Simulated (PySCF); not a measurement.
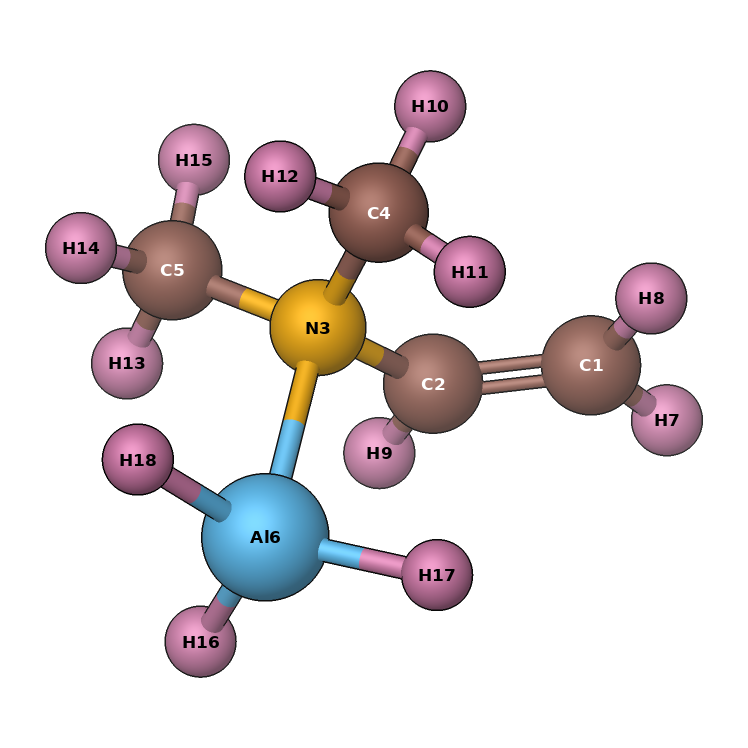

The computed structure is the end point of a GFN2-xTB optimisation. No frequency run is at hand to confirm it as a minimum. Properties computed with B3LYP/pcJ-1 indirect spin-spin coupling, non-relativistic, gas phase (PySCF 2.14.0). Isotopes: 27Al, 13C, 1H, 15N.

Give the spin–spin coupling constants of these pairs, with the number of bonds between them: C2/N3, N3/Al6, N3/C4, N3/H14, N3/H15, N3/H13, N3/H16, N3/H9, N3/H11, N3/H10, N3/H12.

| pair | bonds apart | J (Hz) |
| --- | --- | --- |
| C2, N3 | 1 | −7.5 |
| N3, Al6 | 1 | 0.5 |
| N3, C4 | 1 | −6.7 |
| N3, H14 | 2 | −1.5 |
| N3, H15 | 2 | 0.7 |
| N3, H13 | 2 | −0.7 |
| N3, H16 | 2 | −3.2 |
| N3, H9 | 2 | −5.8 |
| N3, H11 | 2 | −0.7 |
| N3, H10 | 2 | 0.8 |
| N3, H12 | 2 | −1.0 |

The geometry is semi-empirical. Around Al such bond lengths and angles can be off by a tenth of an ångström or more and by several degrees, and values that hang on the shape move with them.

The B3LYP/pcJ-1 indirect spin-spin coupling run behind this (18 atoms in its input) needed 2.8 min on one thread of Arm Neoverse N1, with a peak memory of 1.2 GiB. The host was shared, so the time is rough.
